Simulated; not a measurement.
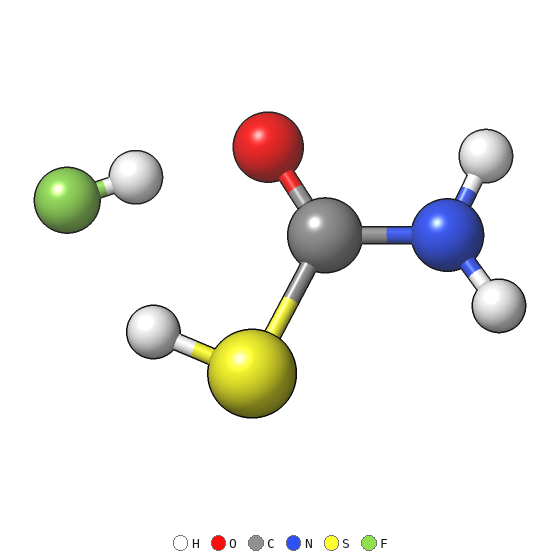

Starting geometry of the run.

Input file:

```yaml
crystal:
  periodic: [false, false, false]
  atoms:
    - {symbol: H, position_ang: [-0.899882, 1.106543, -1.207729]}
    - {symbol: O, position_ang: [-0.767382, -0.304418, -0.748446]}
    - {symbol: C, position_ang: [0.050810, -0.331418, 0.128805]}
    - {symbol: N, position_ang: [0.380063, -1.477269, 0.737781]}
    - {symbol: S, position_ang: [0.893551, 1.142577, 0.693635]}
    - {symbol: H, position_ang: [0.312771, 1.828005, -0.079397]}
    - {symbol: F, position_ang: [-0.912678, 1.879891, -1.395809]}
    - {symbol: H, position_ang: [1.052621, -1.554276, 1.471624]}
    - {symbol: H, position_ang: [-0.109876, -2.289633, 0.399637]}
basis:
  gaussian: {orbitals: def2-TZVP}
hamiltonian: {xc: pbe0, dispersion: d4}
relax: {f_tol: 0.005, max_steps: 200}
```

What the program printed (its end):

```
1089 factors; their error is unknown
mean field -18184.49807115 eV, -668.2679782194 hartree, gradient 2.0e-5 eV, S^2 0.000000; 1 other end points of the search recorded, 0 dependent functions left out
the calculation of the forces begins
reference -18184.49809424 eV, -668.2679790677 hartree; 25, 25 occupied and 160, 160 virtual orbitals, 1089 factors
Total energy: -18184.63890909 eV, -668.2731539182 hartree
Atom 0 at    -1.017248     1.121092    -1.336062 Å, force     0.000121     0.001290    -0.000074 eV/Å
Atom 1 at    -0.754810    -0.299980    -0.735985 Å, force    -0.000559    -0.000410    -0.000416 eV/Å
Atom 2 at     0.073292    -0.362693     0.159893 Å, force     0.001180     0.000706     0.000865 eV/Å
Atom 3 at     0.390189    -1.521282     0.758667 Å, force    -0.000864    -0.000982    -0.000626 eV/Å
Atom 4 at     0.965427     1.033452     0.794819 Å, force     0.000473    -0.000280     0.000608 eV/Å
Atom 5 at     0.362778     1.902317    -0.042863 Å, force     0.000109     0.000146     0.000070 eV/Å
Atom 6 at    -1.014018     2.057686    -1.543898 Å, force    -0.000404    -0.001701    -0.000093 eV/Å
Atom 7 at     1.070336    -1.573157     1.494510 Å, force    -0.000506     0.000619    -0.000625 eV/Å
Atom 8 at    -0.075948    -2.357433     0.451020 Å, force     0.000450     0.000613     0.000291 eV/Å
Dipole moment:     0.429481    -0.791490     0.635845 e Å
```

The PBE0-D4/def2-TZVP run behind this (9 atoms in its input) took 23 s of wall time on 4 threads (processor not recorded). The program was a development build.
